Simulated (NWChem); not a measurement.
## GeBH5SO2: energy and gradient calculation

GeBH5SO2, computed with HF/def2-SVP, RHF (NWChem 7.3.0).

The geometry comes from this level: PBE0-D4/def2-TZVP.

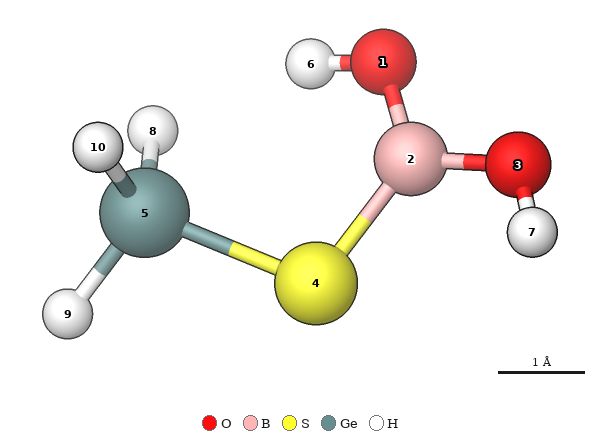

Fig. 1: The structure as given in the input (ball-and-stick view, seen at a tilt; atoms are numbered from 1 in the order of the input). Sticks mark near contacts.

Key numbers:

```json
{"quantity": "outcome", "value": "converged"}
{"quantity": "total energy", "value": "−2649.850501 hartree"}
{"quantity": "basis functions", "value": "117"}
{"quantity": "largest force", "value": "1.150 eV/Å"}
{"quantity": "hardware", "value": "1 thread of AMD EPYC (Zen 5), 16 GiB of memory available, shared host"}
{"quantity": "wall time", "value": "24 s"}
{"quantity": "peak memory", "value": "0.1 GiB"}
```

The input:
```python
from ase.io import read
from ase.calculators.nwchem import NWChem

molecule = read('geom.xyz')

calc = NWChem(
    label='geom',
    theory='scf',
    memory='2200 mb',
    basis='def2-SVP',
    basispar='spherical bse',
    scf={'nopen': '0', 'rhf': None, 'thresh': '1e-08', 'maxiter': '80', 'print': 'low'},
)
molecule.calc = calc

forces = molecule.get_forces()
print(f"energy = {molecule.get_potential_energy():.6f} eV")
print("forces (eV/A):")
for s, f in zip(molecule.symbols, forces):
    print(f"{s:2s} {f[0]:10.5f} {f[1]:10.5f} {f[2]:10.5f}")
```

File geom.xyz:
```
10
BGeH5O2S
O      0.281300    -0.155900    -1.769800
B      0.563000    -1.029400    -0.772400
O      1.338900    -2.093600    -1.100100
S     -0.045600    -0.903300     0.969900
Ge    -0.693300     1.212300     1.120500
H     -0.356900     0.523000    -1.540700
H      1.566200    -2.651000    -0.354000
H     -1.406100     1.619000    -0.187500
H     -1.676100     1.292400     2.292000
H      0.511800     2.135400     1.345100
```

File geom.nwi:
```
title "geom"

permanent_dir geom

scratch_dir geom

start geom

geometry units angstrom nocenter noautosym noautoz
  O  2.8129999999999999e-01 -1.5590000000000001e-01 -1.7698000000000000e+00
  B  5.6299999999999994e-01 -1.0294000000000001e+00 -7.7239999999999998e-01
  O  1.3389000000000000e+00 -2.0935999999999999e+00 -1.1001000000000001e+00
  S  -4.5600000000000002e-02 -9.0329999999999999e-01 9.6989999999999998e-01
  Ge -6.9330000000000003e-01 1.2122999999999999e+00 1.1205000000000001e+00
  H  -3.5690000000000000e-01 5.2300000000000002e-01 -1.5407000000000000e+00
  H  1.5662000000000000e+00 -2.6509999999999998e+00 -3.5399999999999998e-01
  H  -1.4060999999999999e+00 1.6190000000000000e+00 -1.8750000000000000e-01
  H  -1.6760999999999999e+00 1.2924000000000000e+00 2.2919999999999998e+00
  H  5.1180000000000003e-01 2.1354000000000002e+00 1.3451000000000000e+00
end

memory 2200 mb

basis spherical bse noprint
   * library def2-SVP
end

scf
  nopen 0
  rhf
  thresh 1e-08
  maxiter 80
  print low
end

task scf gradient
```

Command:
```bash
export ASE_NWCHEM_COMMAND="nwchem PREFIX.nwi > PREFIX.nwo"
python run.py
```

Output:
```
energy = -72106.104896 eV
forces (eV/A):
O    -0.63959    0.49879    0.81483
B     0.40546   -0.38942   -0.93490
O    -0.08269   -0.10686    0.96530
S    -0.02232   -0.10752    0.12346
Ge   -0.18800    0.39101    0.16830
H     0.65748   -0.68618   -0.44146
H    -0.16671    0.45231   -0.74742
H     0.05260   -0.02047    0.14264
H     0.06927    0.02386   -0.06603
H    -0.08557   -0.05548   -0.02479
```
